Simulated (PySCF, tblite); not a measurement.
# C8H8O2: Lewis adducts, NMR shifts

Aim: compute the Lewis adducts, NMR shifts of C8H8O2 (`Cc1ccccc1C(=O)O`).

Computed with tblite 0.8.0 and PySCF 2.14.0 and routines of our own; the level stands in each step. Atoms count from 0.

## 1. The starting structure

18 atoms, charge 0, multiplicity 1; geometry from: start built from the parent or by distance geometry.

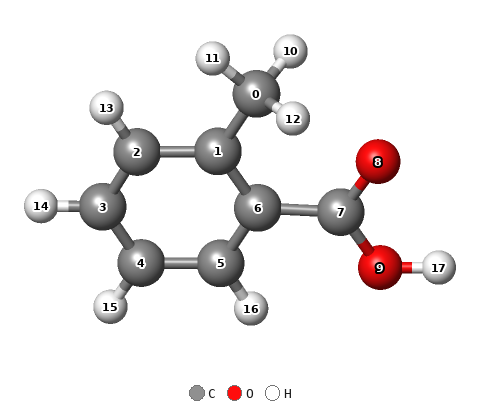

The starting geometry (carbon grey, oxygen red, hydrogen white).

## 2. Geometry optimisation with GFN2-xTB

Job settings and geometry (Å):

```
{"job": {"kind": "relax", "xc": "GFN2-xTB", "basis": "xTB"}, "charge": 0, "multiplicity": 1}
C     -1.786000    -1.062900    -0.356600
C     -0.405000    -0.711000    -0.148700
C      0.564400    -1.737400    -0.085900
C      1.858600    -1.370500     0.103700
C      2.252300    -0.085000     0.310600
C      1.310000     0.934100     0.255300
C     -0.008200     0.606100     0.038500
C     -0.953300     1.708100     0.023900
O     -2.196800     1.453700    -0.175800
O     -0.566500     3.010700     0.201900
H     -2.233500    -0.736400    -1.320100
H     -1.886200    -2.187500    -0.365400
H     -2.477700    -0.759700     0.520100
H      0.248800    -2.757500    -0.234900
H      2.577600    -2.169100     0.150800
H      3.306200     0.152300     0.487600
H      1.644600     1.969300     0.406500
H     -1.266900     3.755100     0.165100
```

Launch:

```console
$ OMP_NUM_THREADS=1 python redox_run.py task.json out
```

One launch serves the whole session: the jobs run in the order shown.

The log of the run:

```text
step      E/eV     max force
  0    -797.65886    5.609
  1    -798.05472    5.491
  2    -798.26549    1.318
  3    -798.32578    0.670
  4    -798.39360    0.554
  5    -798.41826    0.428
  6    -798.43217    0.268
  7    -798.43975    0.220
  8    -798.44369    0.145
  9    -798.44555    0.118
 10    -798.44740    0.119
 11    -798.44976    0.126
 12    -798.45197    0.125
 13    -798.45350    0.103
 14    -798.45457    0.102
 15    -798.45556    0.102
 16    -798.45654    0.071
 17    -798.45730    0.063
 18    -798.45775    0.056
 19    -798.45799    0.046
 20    -798.45817    0.038
 21    -798.45831    0.023
 22    -798.45839    0.025
 23    -798.45843    0.017
 24    -798.45846    0.012
 25    -798.45850    0.014
 26    -798.45854    0.018
 27    -798.45860    0.019
 28    -798.45865    0.016
 29    -798.45869    0.013
 30    -798.45872    0.013
 31    -798.45875    0.013
 32    -798.45877    0.012
 33    -798.45879    0.009
```

Step by step: (not every step is listed)

```
step  energy from step 0 (eV)  largest force (eV/Å)
   0                   0.0000                5.6094
   1                  -0.3959                5.4913
   2                  -0.6066                1.3177
   3                  -0.6669                0.6699
   4                  -0.7347                0.5536
   5                  -0.7594                0.4278
   6                  -0.7733                0.2677
   7                  -0.7809                0.2200
   8                  -0.7848                0.1445
  10                  -0.7885                0.1192
  12                  -0.7931                0.1252
  14                  -0.7957                0.1021
  16                  -0.7977                0.0706
  18                  -0.7989                0.0561
  20                  -0.7993                0.0382
  22                  -0.7995                0.0253
  24                  -0.7996                0.0122
  26                  -0.7997                0.0177
  28                  -0.7998                0.0164
  29                  -0.7998                0.0129
  30                  -0.7999                0.0127
  31                  -0.7999                0.0126
  32                  -0.7999                0.0122
  33                  -0.7999                0.0092
```

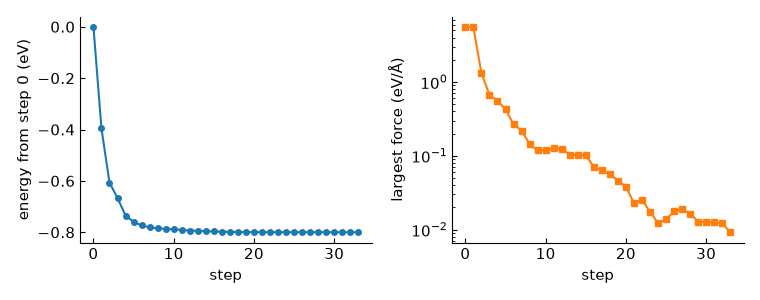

Energy and force, step by step.

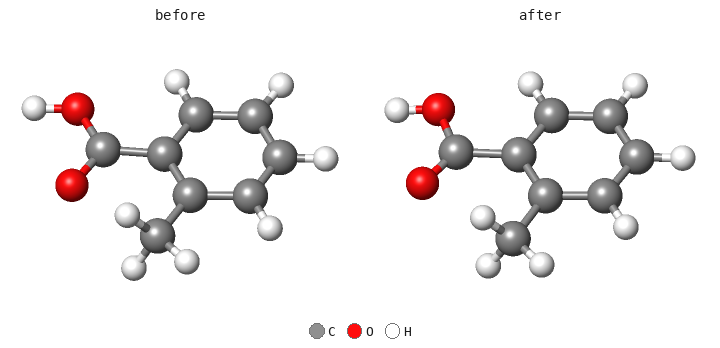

The geometry before (left) and after (right).

Close pairs (by a distance rule), those that changed most:

```
  bond  before (Å)  after (Å)  change (Å)
 C7–O8       1.285      1.208      -0.077
C0–H12       1.157      1.088      -0.069
O9–H17       1.023      0.970      -0.053
 C0–C1       1.440      1.492      +0.052
C0–H11       1.129      1.088      -0.041
 C6–C7       1.452      1.477      +0.026
 C3–C4       1.360      1.386      +0.025
 C2–C3       1.358      1.382      +0.024
```

The next job starts from the end point, and lists it.

## 3. Harmonic vibrations with GFN2-xTB

Job settings and geometry (Å):

```
{"job": {"kind": "ir", "xc": "GFN2-xTB", "basis": "xTB"}, "charge": 0, "multiplicity": 1}
C     -1.844921    -1.127482    -0.345372
C     -0.425454    -0.724317    -0.122453
C      0.563403    -1.700956    -0.080417
C      1.891960    -1.380023     0.125391
C      2.265119    -0.056992     0.300339
C      1.303442     0.930643     0.260956
C     -0.040463     0.615722     0.048710
C     -1.029199     1.712824     0.008298
O     -2.216658     1.602724    -0.182147
O     -0.477661     2.926737     0.209539
H     -2.224877    -0.687850    -1.265945
H     -1.931344    -2.210110    -0.403463
H     -2.477656    -0.757794     0.458823
H      0.280833    -2.735786    -0.212705
H      2.636731    -2.161601     0.151985
H      3.299961     0.201651     0.465801
H      1.581824     1.963852     0.394110
H     -1.172560     3.601392     0.165237
```

The log of the run:

```text
mode    cm-1     km/mol
  1      27.5      1.92
  2     114.9      0.01
  3     162.0      0.78
  4     214.1      1.37
  5     224.1      1.52
  6     334.3      1.98
  7     382.3      1.41
  8     386.1      3.51
  9     457.1      0.42
 10     484.5      8.13
 11     542.3      0.65
 12     593.9     75.52
 13     615.2     40.53
 14     662.2     67.58
 15     723.6     99.05
 16     748.8     17.38
 17     788.8      0.02
 18     818.6      3.07
 19     884.9      0.06
 20     921.3      0.08
 21     931.1      0.20
 22    1012.4      0.67
 23    1022.3     14.08
 24    1065.9    117.62
 25    1103.9      7.63
 26    1134.0    249.64
 27    1169.6      2.22
 28    1184.4      0.97
 29    1232.3     20.39
 30    1267.0     62.35
 31    1269.6    121.63
 32    1326.2      2.52
 33    1405.4     17.81
 34    1428.4     13.53
 35    1459.1      4.11
 36    1466.8     13.69
 37    1478.5     20.60
 38    1573.0     15.12
 39    1599.3     28.09
 40    1749.6    431.51
 41    3019.1      7.98
 42    3035.0     26.96
 43    3040.2      5.00
 44    3073.2     16.16
 45    3084.1     31.23
 46    3094.4     49.20
 47    3113.6     14.77
 48    3459.8     37.83
ZPE 364.173  H(298)-E 390.404  G(298)-E 275.362 kJ/mol  S 385.85 J/(mol K)
```

Which atoms move in the most intense modes:

```
cm⁻¹  km/mol                                 atoms
 594    75.5                              H17 61 %
 662    67.6            H17 20 %, C1 15 %, C6 12 %
 724    99.0                      C7 35 %, C6 12 %
1066   117.6             O9 22 %, C6 22 %, C7 15 %
1134   249.6                     H17 43 %, O9 21 %
1267    62.4  H16 30 %, H13 17 %, C6 13 %, C7 10 %
1270   121.6   H13 24 %, C7 22 %, C1 14 %, C6 13 %
1750   431.5                      C7 62 %, O8 34 %
```

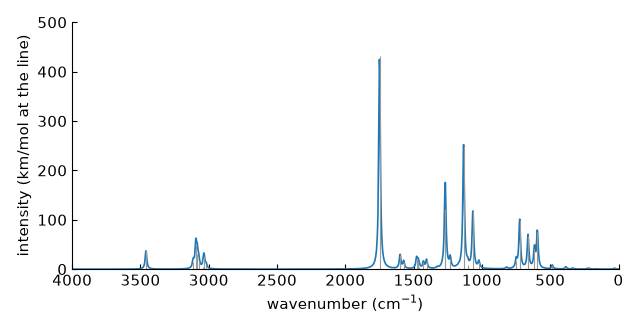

The infrared spectrum from these modes, unscaled. Lines are broadened to a width of 14 cm⁻¹ (Lorentzian).

## 4. Relaxing the molecule at PBE0-D3(BJ)/ma-def2-SVP

The job, as its differences from that of step 3:

```diff
@@ -1,2 +1,2 @@
-{"job": {"kind": "ir", "xc": "GFN2-xTB", "basis": "xTB"}, "charge": 0, "multiplicity": 1}
+{"job": {"xc": "PBE0", "basis": "ma-def2-SVP", "d3": "d3bj", "grid": 1, "kind": "geom"}, "charge": 0, "multiplicity": 1}
 C     -1.844921    -1.127482    -0.345372
```

The log of the run:

```text
step   0  E = -459.31541106  max force = 0.009247
step   1  E = -459.31699039  max force = 0.002000
step   2  E = -459.31678792  max force = 0.002421
step   3  E = -459.31701866  max force = 0.001476
step   4  E = -459.31705939  max force = 0.000702
step   5  E = -459.31706395  max force = 0.000188
optimisation converged
```

It took 86 s on 1 thread of Intel Xeon 6975P-C, shared host; peak memory 0.98 GiB.

The steps of the relaxation: (the energy doesn't fall at every step)

```
step  energy from step 0 (eV)  largest force component (eV/Å)
   0                   0.0000                          0.4755
   1                  -0.0430                          0.1028
   2                  -0.0375                          0.1245
   3                  -0.0437                          0.0759
   4                  -0.0449                          0.0361
   5                  -0.0450                          0.0097
```

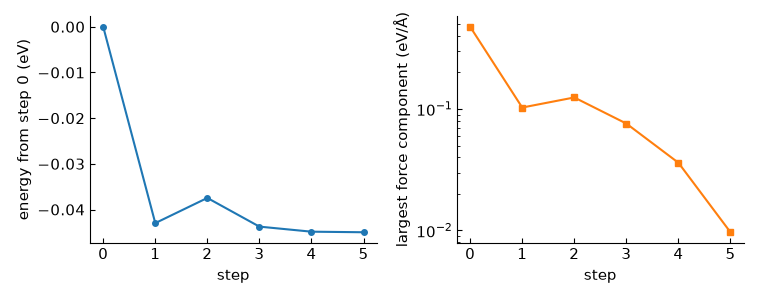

Energy and largest force along the relaxation.

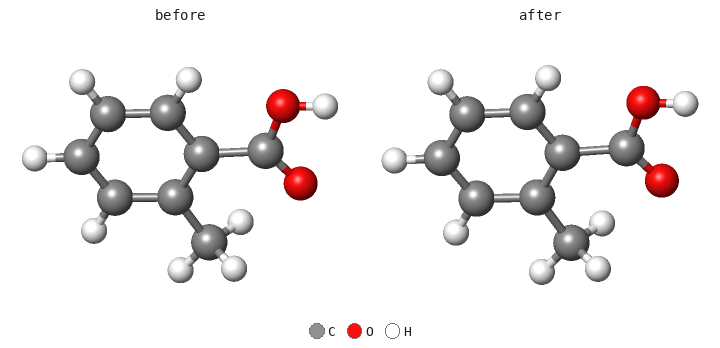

The geometry before (left) and after (right).

Distances of close pairs at the start and the end, largest changes first:

```
  bond  before (Å)  after (Å)  change (Å)
C3–H14       1.080      1.093      +0.013
C4–H15       1.079      1.092      +0.012
C2–H13       1.081      1.093      +0.012
C5–H16       1.078      1.090      +0.012
C0–H12       1.088      1.099      +0.011
C0–H10       1.089      1.100      +0.011
C0–H11       1.088      1.099      +0.011
 C1–C2       1.390      1.401      +0.010
```

The end geometry stands in the next job.

```
                         at the end point                value
  point group (found at 0.08 Å tolerance)                   Cs
rotational constants (GHz, main isotopes)  2.226, 1.214, 0.789
                        dipole moment (D)                 1.60
```

## 5. Single point (C8H8O2): wB97X-D3(BJ)/ma-def2-SVP

Geometry: PBE0-D3(BJ)/ma-def2-SVP.

Job settings and geometry (Å):

```
{"job": {"kind": "sp", "xc": "wB97X", "basis": "ma-def2-SVP", "d3": "d3bj", "grid": 2}, "charge": 0, "multiplicity": 1}
C     -1.869876    -1.111900    -0.365791
C     -0.444427    -0.707816    -0.134043
C      0.542209    -1.701626    -0.104569
C      1.886288    -1.404412     0.102192
C      2.287088    -0.082714     0.289170
C      1.330238     0.923371     0.267402
C     -0.026480     0.630226     0.058349
C     -1.005877     1.745236     0.045004
O     -2.195705     1.641416    -0.141040
O     -0.441406     2.946451     0.269217
H     -2.279551    -0.644819    -1.273087
H     -1.940814    -2.203568    -0.465686
H     -2.523379    -0.785629     0.455638
H      0.238953    -2.741624    -0.249245
H      2.623730    -2.210765     0.117464
H      3.338326     0.163379     0.451925
H      1.625090     1.962779     0.412837
H     -1.159732     3.594583     0.238513
```

The log of the run:

```text
coarse grid: 15824 points
cycle   1  E = -459.7519769130  dE =  2.236e+00  |g| = 9.065e-01  |ddm| = 1.132e+01
cycle   2  E = -459.7018440493  dE =  5.013e-02  |g| = 1.128e+00  |ddm| = 5.960e+00
cycle   3  E = -459.9246978557  dE = -2.229e-01  |g| = 1.269e-01  |ddm| = 2.362e+00
cycle   4  E = -459.9272286992  dE = -2.531e-03  |g| = 6.911e-02  |ddm| = 4.352e-01
cycle   5  E = -459.9281609665  dE = -9.323e-04  |g| = 9.868e-03  |ddm| = 2.194e-01
cycle   6  E = -459.9281897352  dE = -2.877e-05  |g| = 3.741e-03  |ddm| = 6.201e-02
cycle   7  E = -459.9281944401  dE = -4.705e-06  |g| = 1.395e-03  |ddm| = 1.720e-02
final grid: 155056 points
cycle   8  E = -460.0022596605  dE = -2.790e-05  |g| = 6.057e-03  |ddm| = 2.453e-01
cycle   9  E = -460.0022585458  dE =  1.115e-06  |g| = 6.893e-03  |ddm| = 2.991e-02
cycle  10  E = -460.0022669834  dE = -8.438e-06  |g| = 5.904e-04  |ddm| = 1.154e-02
cycle  11  E = -460.0022670476  dE = -6.427e-08  |g| = 3.359e-04  |ddm| = 1.734e-03
cycle  12  E = -460.0022670730  dE = -2.532e-08  |g| = 7.522e-05  |ddm| = 1.441e-03
cycle  13  E = -460.0022670750  dE = -2.049e-09  |g| = 2.564e-05  |ddm| = 4.365e-04
converged SCF energy = -460.0022670750
```

It took 13 s on 1 thread of Intel Xeon 6975P-C, shared host; peak memory 1.1 GiB.

## 6. Relaxing the molecule with GFN2-xTB

This step treats C₈H₉O₂−, `Cc1ccccc1[C@@H]([O-])O`.

Job settings and geometry (Å):

```
{"job": {"kind": "relax", "xc": "GFN2-xTB", "basis": "xTB"}, "charge": -1, "multiplicity": 1}
C     -1.853600    -1.118000    -0.371100
C     -0.455200    -0.699200    -0.157100
C      0.559700    -1.709200    -0.101400
C      1.883800    -1.389800     0.081600
C      2.283900    -0.086600     0.300500
C      1.319200     0.921600     0.258600
C     -0.026100     0.636100     0.047300
C     -0.994400     1.754300     0.050000
O     -2.186700     1.634600    -0.142300
O     -0.450800     2.943800     0.274500
H     -2.286500    -0.648800    -1.280000
H     -1.949300    -2.210300    -0.465800
H     -2.534600    -0.783300     0.472200
H      0.246400    -2.743500    -0.258100
H      2.616300    -2.193800     0.118000
H      3.332000     0.165300     0.472900
H      1.626300     1.969000     0.415800
H     -1.163300     3.583200     0.235000
H     -0.898800     1.808000    -1.042200
```

The log of the run:

```text
step      E/eV     max force
  0    -814.15701   10.316
  1    -815.57263    5.622
  2    -816.17293    2.964
  3    -816.60290    1.326
  4    -816.70106    1.049
  5    -816.78481    0.711
  6    -816.81519    0.442
  7    -816.82541    0.314
  8    -816.84009    0.393
  9    -816.85219    0.409
 10    -816.86388    0.311
 11    -816.87138    0.174
 12    -816.87638    0.193
 13    -816.88009    0.171
 14    -816.88434    0.188
 15    -816.88896    0.190
 16    -816.89389    0.197
 17    -816.90007    0.212
 18    -816.90777    0.237
 19    -816.91591    0.269
 20    -816.92261    0.214
 21    -816.92393    0.597
 22    -816.92853    0.329
 23    -816.93191    0.128
 24    -816.93492    0.107
 25    -816.94337    0.180
 26    -816.94730    0.244
 27    -816.95247    0.132
 28    -816.95633    0.257
 29    -816.96020    0.231
 30    -816.96336    0.214
 31    -816.96699    0.252
 32    -816.97080    0.234
 33    -816.97505    0.211
 34    -816.98088    0.202
 35    -816.98557    0.149
 36    -816.97927    0.807
 37    -816.98960    0.137
 38    -816.99129    0.130
 39    -816.99849    0.389
 40    -817.00202    0.189
 41    -817.00639    0.164
 42    -817.01270    0.123
 43    -817.01715    0.174
 44    -817.02114    0.170
 45    -817.02614    0.158
 46    -817.03011    0.225
 47    -817.03320    0.168
 48    -817.03636    0.140
 49    -817.03912    0.109
 50    -817.04048    0.101
 51    -817.04186    0.102
 52    -817.04281    0.088
 53    -817.04342    0.064
 54    -817.04401    0.055
 55    -817.04469    0.082
 56    -817.04545    0.099
 57    -817.04609    0.077
 58    -817.04655    0.041
 59    -817.04689    0.042
 60    -817.04726    0.066
 61    -817.04778    0.081
 62    -817.04850    0.078
 63    -817.04929    0.055
 64    -817.04989    0.048
 65    -817.05026    0.055
 66    -817.05055    0.060
 67    -817.05093    0.056
 68    -817.05137    0.057
 69    -817.05178    0.049
 70    -817.05211    0.053
 71    -817.05243    0.051
 72    -817.05284    0.053
 73    -817.05335    0.049
 74    -817.05378    0.039
 75    -817.05400    0.034
 76    -817.05411    0.026
 77    -817.05420    0.026
 78    -817.05430    0.021
 79    -817.05437    0.016
 80    -817.05441    0.018
 81    -817.05444    0.019
 82    -817.05449    0.018
 83    -817.05454    0.018
 84    -817.05459    0.014
 85    -817.05462    0.017
 86    -817.05465    0.010
 87    -817.05468    0.012
 88    -817.05469    0.011
 89    -817.05471    0.014
 90    -817.05472    0.014
 91    -817.05472    0.011
 92    -817.05473    0.005
```

The steps of the relaxation: (not every step is listed)

```
step  energy from step 0 (eV)  largest force (eV/Å)
   0                   0.0000               10.3161
   1                  -1.4156                5.6217
   2                  -2.0159                2.9645
   3                  -2.4459                1.3261
   4                  -2.5440                1.0488
   5                  -2.6278                0.7111
   6                  -2.6582                0.4417
   7                  -2.6684                0.3142
   8                  -2.6831                0.3928
  15                  -2.7319                0.1901
  22                  -2.7715                0.3291
  29                  -2.8032                0.2311
  36                  -2.8223                0.8071
  43                  -2.8601                0.1742
  50                  -2.8835                0.1008
  57                  -2.8891                0.0769
  64                  -2.8929                0.0482
  71                  -2.8954                0.0514
  78                  -2.8973                0.0209
  85                  -2.8976                0.0166
  87                  -2.8977                0.0121
  88                  -2.8977                0.0115
  89                  -2.8977                0.0138
  90                  -2.8977                0.0140
  91                  -2.8977                0.0107
  92                  -2.8977                0.0054
```

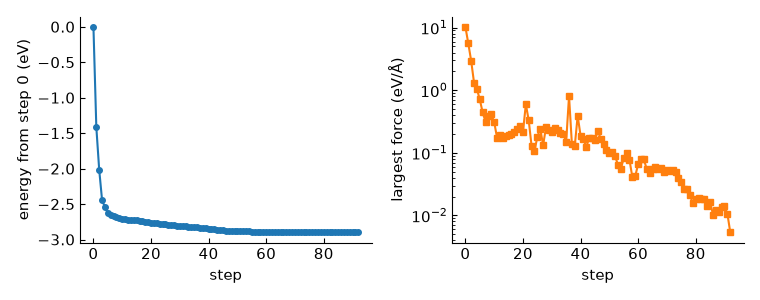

Energy and largest force along the relaxation.

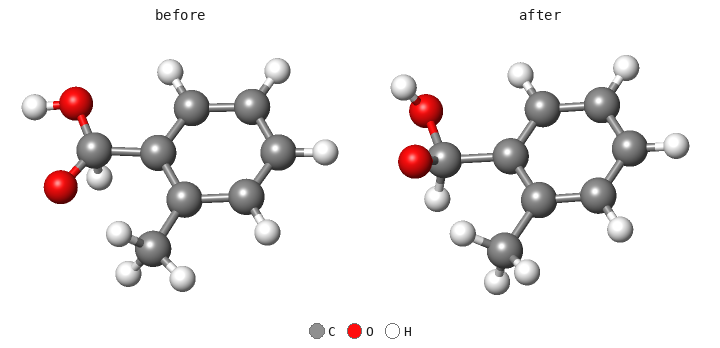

The geometry before (left) and after (right).

Distances of close pairs at the start and the end, largest changes first:

```
  bond  before (Å)  after (Å)  change (Å)
 C7–O9       1.327      1.478      +0.151
 C7–O8       1.214      1.292      +0.078
 C6–C7       1.479      1.550      +0.071
C7–H18       1.098      1.146      +0.048
 C1–C2       1.433      1.386      -0.046
C0–H12       1.134      1.093      -0.041
C5–H16       1.103      1.081      -0.022
 C0–C1       1.475      1.497      +0.021
```

The next job starts from the end point, and lists it.

## 7. Harmonic vibrations with GFN2-xTB

Job settings and geometry (Å):

```
{"job": {"kind": "ir", "xc": "GFN2-xTB", "basis": "xTB"}, "charge": -1, "multiplicity": 1}
C     -1.820186    -1.063702    -0.536046
C     -0.394380    -0.719662    -0.238514
C      0.564657    -1.709855    -0.089811
C      1.881936    -1.395009     0.202327
C      2.243518    -0.069224     0.356526
C      1.290109     0.925084     0.214509
C     -0.028850     0.623704    -0.089404
C     -1.123158     1.717732    -0.181187
O     -2.071216     1.581686     0.685398
O     -0.455191     3.032610    -0.089434
H     -2.033945    -0.917502    -1.596587
H     -2.051250    -2.094738    -0.267827
H     -2.440690    -0.362953     0.028491
H      0.277575    -2.750368    -0.203492
H      2.619288    -2.182707     0.312351
H      3.271252     0.189526     0.587813
H      1.566537     1.963405     0.333336
H     -0.773975     3.361794     0.758736
H     -1.453687     1.703336    -1.278463
```

The log of the run:

```text
mode    cm-1     km/mol
  1      57.0      4.59
  2     111.9      1.44
  3     193.9      4.27
  4     200.4     10.76
  5     231.5      4.48
  6     249.0     86.38
  7     307.1     26.94
  8     327.4      9.95
  9     403.0      0.09
 10     431.9      2.80
 11     478.6      9.43
 12     519.7     13.08
 13     542.4      5.08
 14     604.7     15.53
 15     685.9      2.44
 16     743.7     22.87
 17     807.3     12.16
 18     815.9     31.72
 19     835.4    314.29
 20     873.6      0.56
 21     901.2      1.62
 22     918.3      0.26
 23    1009.1      3.53
 24    1035.7      8.79
 25    1077.7     17.30
 26    1096.2      2.50
 27    1109.8     19.92
 28    1174.0      2.58
 29    1182.6      0.42
 30    1230.5     16.94
 31    1266.8     26.10
 32    1283.2     96.55
 33    1292.8     89.95
 34    1324.0    287.38
 35    1336.3     16.56
 36    1384.8     17.14
 37    1437.7      1.70
 38    1461.7      9.92
 39    1471.4      7.71
 40    1489.2      9.22
 41    1582.1      9.09
 42    1593.2     16.27
 43    2287.8    472.74
 44    2944.6     47.15
 45    2974.0     62.73
 46    2990.2     40.67
 47    3001.6     10.72
 48    3008.7    188.10
 49    3026.5    223.71
 50    3072.7     42.03
 51    3550.9      6.49
ZPE 382.422  H(298)-E 410.027  G(298)-E 293.123 kJ/mol  S 392.10 J/(mol K)
```

Which atoms move in the most intense modes:

```
cm⁻¹  km/mol                         atoms
 249    86.4                      H17 75 %
 835   314.3              C7 59 %, O9 21 %
1283    96.5             H18 60 %, C7 13 %
1293    90.0    H18 57 %, O8 18 %, C7 13 %
1324   287.4   H18 37 %, C7 30 %, H17 16 %
2288   472.7                      H18 95 %
3009   188.1            H15 52 %, H13 37 %
3026   223.7  H14 51 %, H15 22 %, H13 17 %
```

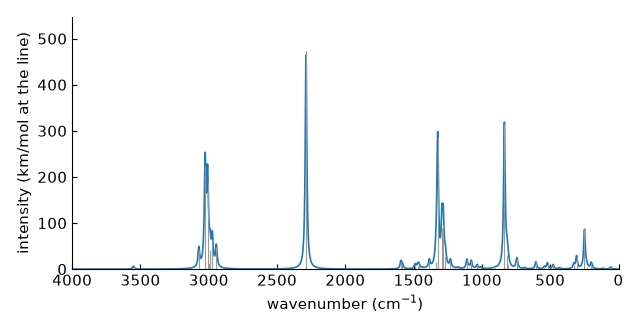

The infrared spectrum from these modes, unscaled. Lines are broadened to a width of 14 cm⁻¹ (Lorentzian).

(Continued in part 2 of 4.)
